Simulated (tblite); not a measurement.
**Geometry relaxation of C₄H₁₂AsNSi₂ (part 1 of 3)**

C₄H₁₂AsNSi₂, SMILES C#C[Si@@H]([AsH2])[SiH2]N(C)C, computed with GFN2-xTB geometry optimisation, gas phase (tblite 0.8.0).

It belongs to a series of runs on one base structure; here: H on Si replaced by ethynyl.

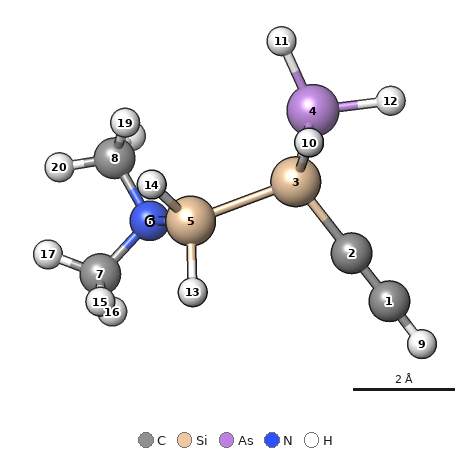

**Figure 1.** The structure as given in the input (ball-and-stick view, seen at a tilt; atoms are numbered from 1 in the order of the input).

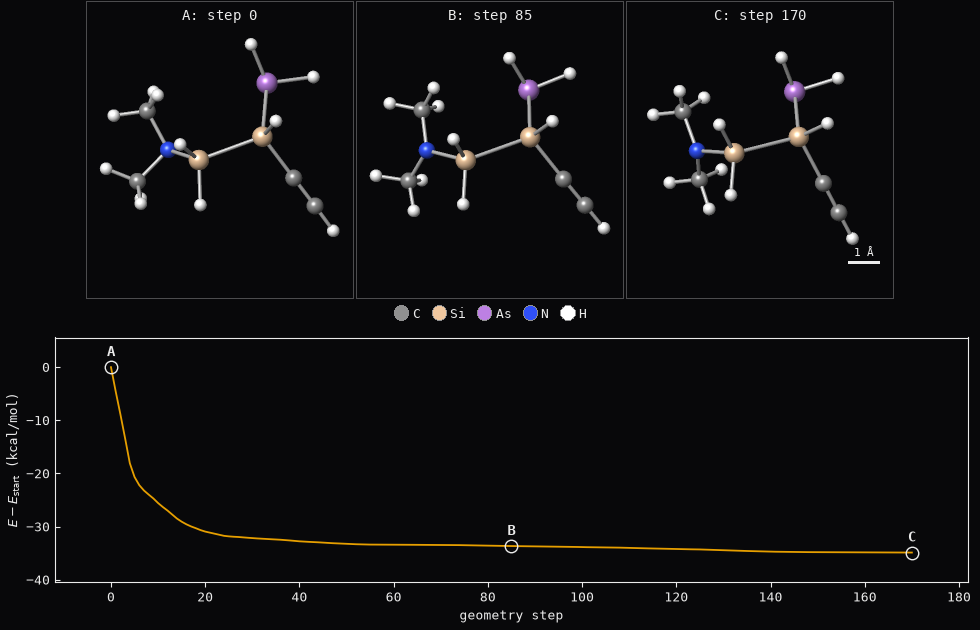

**Figure 2.** Frames of the relaxation (ball-and-stick view, seen on its broad side) above the curves, on which the letters mark them (steps are counted from 0).

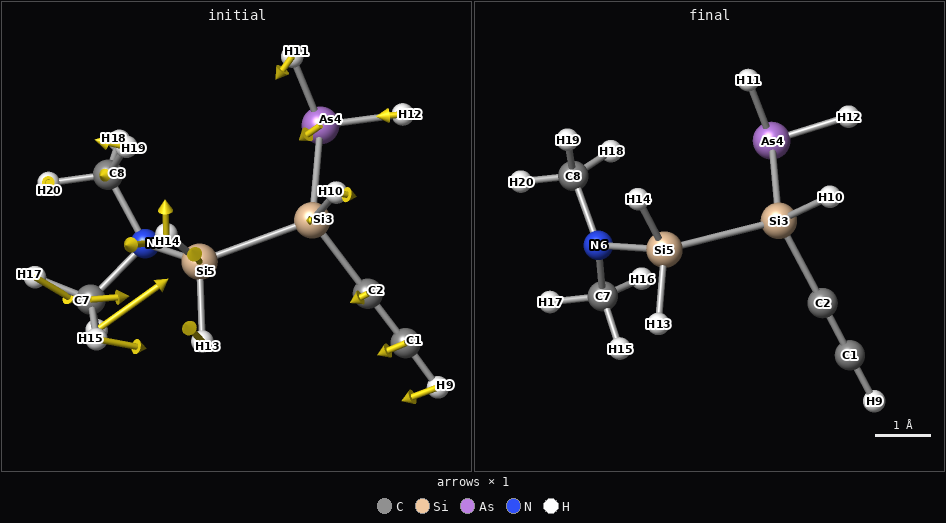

**Figure 3.** Before (left) and after (right) the relaxation, at one scale (ball-and-stick view, seen on its broad side). The yellow arrows give the displacements, at true length. H16 moves most after the best rigid fit: 1.64 Å. Largest moves by element: H 1.64 Å, N 0.87 Å, C 0.76 Å, Si 0.64 Å, As 0.60 Å. Distances before and after: Si3–Si5 2.232 → 2.335 Å, As4–H12 1.560 → 1.499 Å, As4–H11 1.561 → 1.505 Å, Si5–N6 1.784 → 1.735 Å. Among the angles that change: H11–As4–H12 107.7° → 89.6°, Si3–As4–H11 106.5° → 91.2°, Si3–As4–H12 106.1° → 93.3°. After 170 geometry steps the energy has fallen by 34.9 kcal/mol. The largest force component goes from 1.9 to 0.007 eV/Å. (Atoms are counted from 1 in the order of the input.)

The input that produced these results follows, with the program's output.

Input file
```
{"job": {"kind": "relax", "xc": "GFN2-xTB", "basis": "xTB"}, "charge": 0, "multiplicity": 1}
C      3.243000    -2.293600    -1.075100
C      2.685300    -1.363300    -0.518300
Si     1.868400     0.014200     0.331200
As     2.079700     1.906000    -1.020200
Si    -0.265200    -0.558400     0.649500
N     -1.350300     0.031800    -0.638000
C     -2.466100    -0.884100    -0.708900
C     -1.883600     1.352600    -0.359300
H      3.717500    -3.122300    -1.568500
H      2.476100     0.332900     1.627400
H      1.763500     3.136900    -0.113300
H      3.586200     1.985600    -1.419000
H     -0.363200    -2.040000     0.636400
H     -0.711800    -0.130400     1.972200
H     -2.369400    -1.711400     0.023300
H     -2.501200    -1.350600    -1.718700
H     -3.433800    -0.383000    -0.469000
H     -1.683800     2.052600    -1.211200
H     -1.409800     1.727600     0.582800
H     -2.986700     1.307500    -0.235300
```

The first line tells a small driver script what to run in tblite; the rest is the geometry in Å.

Command:
```bash
OMP_NUM_THREADS=1 python <driver script> task.json out
```

The program's output
```
step      E/eV     max force
  0    -634.18105    2.507
  1    -634.37908    4.350
  2    -634.56593    3.478
  3    -634.76214    0.928
  4    -634.96484    0.788
  5    -635.07698    1.010
  6    -635.14334    0.720
  7    -635.18722    0.471
  8    -635.22052    0.557
  9    -635.25211    0.593
 10    -635.28965    0.586
 11    -635.32172    0.567
 12    -635.35081    0.520
 13    -635.38303    0.527
 14    -635.41600    0.566
 15    -635.44152    0.455
 16    -635.46281    0.368
 17    -635.48035    0.270
 18    -635.49458    0.350
 19    -635.51009    0.362
 20    -635.52226    0.258
 21    -635.53099    0.237
 22    -635.53972    0.220
 23    -635.54916    0.232
 24    -635.55701    0.201
 25    -635.56129    0.184
 26    -635.56429    0.164
 27    -635.56632    0.128
 28    -635.56984    0.132
 29    -635.57252    0.157
 30    -635.57563    0.146
 31    -635.57813    0.101
 32    -635.58059    0.105
 33    -635.58277    0.102
 34    -635.58470    0.108
 35    -635.58660    0.119
 36    -635.58885    0.151
 37    -635.59160    0.162
 38    -635.59485    0.141
 39    -635.59836    0.134
 40    -635.60170    0.120
 41    -635.60434    0.114
 42    -635.60613    0.121
 43    -635.60775    0.116
 44    -635.60986    0.114
 45    -635.61239    0.129
 46    -635.61484    0.111
 47    -635.61690    0.093
 48    -635.61871    0.094
 49    -635.62051    0.104
 50    -635.62235    0.089
 51    -635.62404    0.099
 52    -635.62547    0.080
 53    -635.62671    0.077
 54    -635.62772    0.070
 55    -635.62832    0.048
 56    -635.62862    0.035
 57    -635.62881    0.023
 58    -635.62897    0.026
 59    -635.62914    0.033
 60    -635.62934    0.041
 61    -635.62958    0.039
 62    -635.62981    0.035
 63    -635.63000    0.032
 64    -635.63017    0.035
 65    -635.63037    0.040
 66    -635.63059    0.036
 67    -635.63083    0.046
 68    -635.63107    0.047
 69    -635.63134    0.040
 70    -635.63165    0.040
 71    -635.63194    0.040
 72    -635.63219    0.045
 73    -635.63244    0.054
 74    -635.63277    0.057
 75    -635.63331    0.066
 76    -635.63405    0.069
 77    -635.63487    0.064
 78    -635.63562    0.053
 79    -635.63628    0.059
 80    -635.63704    0.083
 81    -635.63797    0.095
 82    -635.63886    0.071
 83    -635.63943    0.059
 84    -635.64009    0.049
 85    -635.64050    0.042
 86    -635.64096    0.052
 87    -635.64145    0.058
 88    -635.64192    0.050
 89    -635.64227    0.045
 90    -635.64261    0.042
 91    -635.64296    0.042
 92    -635.64343    0.050
 93    -635.64406    0.066
 94    -635.64468    0.072
 95    -635.64518    0.046
 96    -635.64557    0.042
 97    -635.64600    0.052
 98    -635.64667    0.086
 99    -635.64777    0.110
100    -635.64886    0.083
101    -635.64953    0.059
102    -635.64994    0.047
103    -635.65035    0.057
104    -635.65087    0.090
105    -635.65147    0.158
106    -635.65215    0.079
107    -635.65275    0.060
108    -635.65328    0.067
109    -635.65442    0.105
110    -635.65579    0.117
111    -635.65707    0.089
112    -635.65802    0.072
113    -635.65871    0.068
114    -635.65937    0.062
115    -635.66027    0.055
116    -635.66093    0.059
117    -635.66188    0.061
118    -635.66271    0.057
119    -635.66367    0.062
120    -635.66477    0.067
121    -635.66578    0.062
122    -635.66642    0.046
123    -635.66685    0.056
124    -635.66732    0.070
125    -635.66804    0.081
126    -635.66938    0.079
127    -635.67078    0.071
128    -635.67216    0.116
129    -635.67358    0.087
130    -635.67506    0.086
131    -635.67653    0.082
132    -635.67734    0.081
133    -635.67840    0.059
134    -635.67955    0.063
135    -635.68062    0.069
136    -635.68169    0.071
137    -635.68281    0.088
138    -635.68406    0.101
139    -635.68539    0.068
140    -635.68596    0.079
141    -635.68653    0.070
142    -635.68712    0.051
143    -635.68782    0.072
144    -635.68833    0.069
145    -635.68888    0.045
146    -635.68931    0.040
147    -635.68965    0.035
148    -635.68987    0.035
149    -635.69004    0.030
150    -635.69019    0.025
151    -635.69032    0.025
152    -635.69043    0.021
153    -635.69053    0.017
154    -635.69060    0.018
155    -635.69071    0.020
156    -635.69081    0.021
157    -635.69092    0.023
158    -635.69104    0.025
159    -635.69121    0.039
160    -635.69148    0.056
161    -635.69189    0.066
162    -635.69239    0.061
163    -635.69279    0.048
164    -635.69302    0.038
165    -635.69312    0.030
166    -635.69320    0.027
167    -635.69328    0.017
168    -635.69336    0.021
169    -635.69339    0.011
170    -635.69341    0.008
```

Trajectory as extended XYZ (Å, eV, eV/Å), 24 of the 171 frames kept, from step=0 to step=170
```
20
Properties=species:S:1:pos:R:3:forces:R:3 step=0 energy=-634.18105
C     3.2430   -2.2936   -1.0751   -0.3760   0.5970   0.3670
C     2.6853   -1.3633   -0.5183    1.3250  -1.8800  -0.9980
Si    1.8684    0.0142    0.3312    0.6000   1.6430   0.1360
As    2.0797    1.9060   -1.0202   -0.7950   0.1310  -1.4510
Si   -0.2652   -0.5584    0.6495   -0.6890  -0.4210  -0.5920
N    -1.3503    0.0318   -0.6380   -0.3400  -0.4210   1.6220
C    -2.4661   -0.8841   -0.7089   -0.7080  -1.2730  -0.4570
C    -1.8836    1.3526   -0.3593    0.4800   1.0620  -0.0140
H     3.7175   -3.1223   -1.5685   -0.3550   0.6190   0.3370
H     2.4761    0.3329    1.6274    0.2390  -0.3000   0.2730
H     1.7635    3.1369   -0.1133    0.8650  -0.5970   0.0600
H     3.5862    1.9856   -1.4190   -0.4100   0.2420   0.9530
H    -0.3632   -2.0400    0.6364   -0.0040   0.2790   0.0540
H    -0.7118   -0.1304    1.9722   -0.2060   0.0040   0.2630
H    -2.3694   -1.7114    0.0233   -0.2430   0.2780  -0.5380
H    -2.5012   -1.3506   -1.7187   -0.2220   0.3320   0.4770
H    -3.4338   -0.3830   -0.4690    0.5790  -0.5850  -0.4500
H    -1.6838    2.0526   -1.2112    0.0510  -0.4120   0.6400
H    -1.4098    1.7276    0.5828   -0.5580   0.3290  -0.8290
H    -2.9867    1.3075   -0.2353    0.7640   0.3730   0.1480
20
Properties=species:S:1:pos:R:3:forces:R:3 step=7 energy=-635.18722
C     3.2448   -2.2832   -1.0702    0.0140   0.1350   0.0580
C     2.7516   -1.3455   -0.4927    0.1560   0.0480  -0.0910
Si    1.9276    0.1478    0.2747   -0.1010  -0.1030  -0.0270
As    1.9660    1.9608   -1.2644    0.1660  -0.1710   0.3440
Si   -0.2267   -0.5653    0.6792   -0.2530  -0.0990   0.0400
N    -1.4376   -0.0148   -0.4397   -0.1200   0.0800  -0.0170
C    -2.5149   -0.9500   -0.7247   -0.1050   0.0620   0.0390
C    -1.8572    1.3724   -0.3442   -0.0890   0.0980   0.0860
H     3.6997   -3.1053   -1.5606   -0.1410   0.1710   0.1360
H     2.5401    0.2824    1.6457    0.0550   0.0770  -0.4610
H     1.9472    2.9698   -0.1397   -0.0920  -0.0520  -0.0290
H     3.4647    2.0397   -1.2195    0.0400  -0.0090  -0.0680
H    -0.3620   -2.0308    0.6439    0.1130   0.0940   0.0270
H    -0.7301   -0.1548    2.0029    0.1180  -0.0350   0.2600
H    -2.4386   -1.7943   -0.0379   -0.1580  -0.0500  -0.2770
H    -2.5208   -1.3301   -1.7575    0.2200   0.2230   0.1750
H    -3.4768   -0.4635   -0.5459   -0.0580  -0.1290  -0.0390
H    -1.6150    2.0062   -1.2147    0.0930  -0.4300  -0.0190
H    -1.4264    1.8577    0.5366    0.1490  -0.0330  -0.0700
H    -2.9407    1.4114   -0.2035   -0.0070   0.1230  -0.0680
20
Properties=species:S:1:pos:R:3:forces:R:3 step=15 energy=-635.44152
C     3.2659   -2.2208   -1.0566   -0.0220  -0.0790  -0.0570
C     2.8129   -1.2431   -0.5179   -0.2380  -0.2070  -0.1460
Si    1.8160    0.1416    0.2275    0.4530   0.0000   0.0410
As    1.9864    1.9310   -1.2763    0.1570   0.3360   0.2080
Si   -0.3079   -0.5783    0.7995    0.1580  -0.2050   0.1070
N    -1.6017   -0.0482   -0.1940    0.0600   0.0690   0.0160
C    -2.5826   -0.9515   -0.7429    0.0010   0.0840   0.0590
C    -1.8555    1.3621   -0.3339   -0.0870   0.0540   0.0710
H     3.6715   -3.0806   -1.5193    0.0570   0.1660   0.0830
H     2.6537    0.3499    1.4399   -0.1430   0.1170   0.0260
H     1.9309    2.8980   -0.1013   -0.1220  -0.0650  -0.2010
H     3.4932    2.0198   -1.1713   -0.1720  -0.1320  -0.0320
H    -0.3062   -2.0362    0.6700   -0.1000  -0.0340   0.0680
H    -0.6351   -0.2112    2.1902    0.0320  -0.0190   0.1010
H    -2.5510   -1.8872   -0.1863    0.0650  -0.0200  -0.1570
H    -2.4132   -1.1639   -1.8094   -0.0690   0.1320   0.1640
H    -3.5827   -0.5331   -0.6051   -0.0420   0.0150  -0.1550
H    -1.5260    1.7843   -1.2969   -0.0180  -0.1860   0.0100
H    -1.3524    1.9108    0.4652    0.1310  -0.0300  -0.0750
H    -2.9215    1.5674   -0.2132   -0.0990   0.0040  -0.1300
20
Properties=species:S:1:pos:R:3:forces:R:3 step=22 energy=-635.53972
C     3.2613   -2.2246   -1.0756   -0.0130  -0.0220  -0.0150
C     2.7315   -1.2652   -0.5764   -0.0380  -0.0520   0.0100
Si    1.8275    0.1623    0.2115   -0.0540  -0.1820   0.1110
As    1.9866    1.9693   -1.2775    0.0410   0.0870   0.1010
Si   -0.3020   -0.6035    0.8615    0.0060  -0.0580   0.0200
N    -1.6740   -0.0575   -0.0398   -0.0110  -0.0410   0.0910
C    -2.5947   -0.9239   -0.7328   -0.0030  -0.0350  -0.0750
C    -1.8526    1.3418   -0.3219    0.0570   0.0020  -0.0320
H     3.7250   -3.0698   -1.5076   -0.0240   0.1270   0.0370
H     2.6767    0.4362    1.4094   -0.1220  -0.0500  -0.0850
H     1.8787    2.9128   -0.0935    0.0440  -0.0330  -0.1670
H     3.4923    1.9732   -1.1516   -0.1740   0.0630   0.0190
H    -0.3332   -2.0685    0.7211   -0.0560   0.1220   0.0570
H    -0.5645   -0.2573    2.2857    0.0410  -0.0290  -0.1630
H    -2.5709   -1.9202   -0.2989    0.0640   0.0340   0.0490
H    -2.3708   -1.0202   -1.8010    0.1350   0.0920  -0.0700
H    -3.6191   -0.5450   -0.6607    0.0400   0.0610   0.1390
H    -1.5040    1.6135   -1.3298    0.0360  -0.0370  -0.0590
H    -1.2891    1.9337    0.4008   -0.0380   0.0030  -0.0220
H    -2.9098    1.6237   -0.2549    0.0700  -0.0520   0.0540
```

The GFN2-xTB geometry optimisation behind this (20 atoms in its input) took 7.1 s of wall time on one thread of Intel Xeon at 2.5 GHz, with a peak memory of 0.18 GiB. The host was shared with other jobs, which can slow a run.
